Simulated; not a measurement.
System ThAgS2 (space group R-3m, No. 166); source of the atomic positions: the input geometry of an electronic-structure calculation (not necessarily at equilibrium); the starting structure was generated, so it need not be a known form of this composition.

```cif
data_structure
_symmetry_space_group_name_H-M 'R-3m:H'
_symmetry_Int_Tables_number 166
_cell_length_a 3.9736
_cell_length_b 3.9736
_cell_length_c 18.8811
_cell_angle_alpha 90.000
_cell_angle_beta 90.000
_cell_angle_gamma 120.000
_cell_volume 258.18
loop_
_atom_site_label
_atom_site_type_symbol
_atom_site_symmetry_multiplicity
_atom_site_Wyckoff_symbol
_atom_site_fract_x
_atom_site_fract_y
_atom_site_fract_z
_atom_site_occupancy
Ag1 Ag 3 b 0.33333 0.66667 0.16667 1
Th1 Th 3 a 0.00000 0.00000 0.00000 1
S1 S 6 c 0.00000 0.00000 0.24586 1
```

Describe the stacking along c, with columns A (0, 0), B (1/3, 2/3), C (2/3, 1/3) of the hexagonal mesh.

Th(A) – S(C) – Ag(B) – S(A) – Th(C) – S(B) – Ag(A) – S(C) – Th(B) – S(A) – Ag(C) – S(B) (twelve layers in 18.88 Å).

S layers alone: CABCAB, the cubic close-packed type.

Ag: three octahedral sites; Th: three octahedral sites in each hexagonal cell.

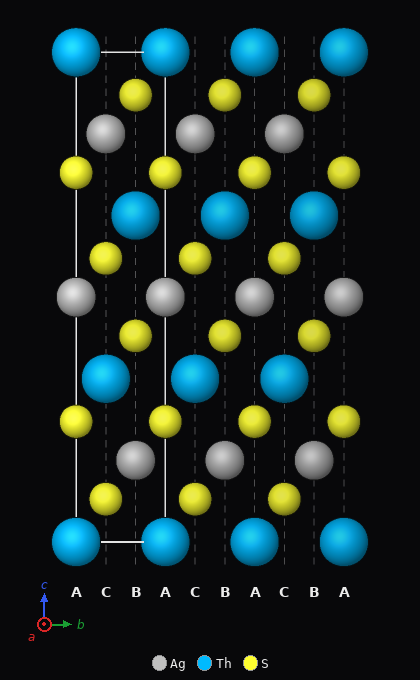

The picture looks along a close-packed row of the hexagonal mesh; c points upwards. The dashed lines mark the three columns A (0, 0), B (1/3, 2/3) and C (2/3, 1/3). The sequence starts with the first layer at or above the cell's origin.

Cost: a run of the PBEsol single point behind this (4 atoms in its input) took 21 s of wall time on 4 threads of Arm Neoverse V1, with a peak memory of 0.87 GiB. The command was `dft run input.yaml --threads 4 --pin off --max-ram 4096MiB --backend cpu --events-out ev --progress --plain --runs-dir out`. The host was shared with other jobs. The program was a development build.
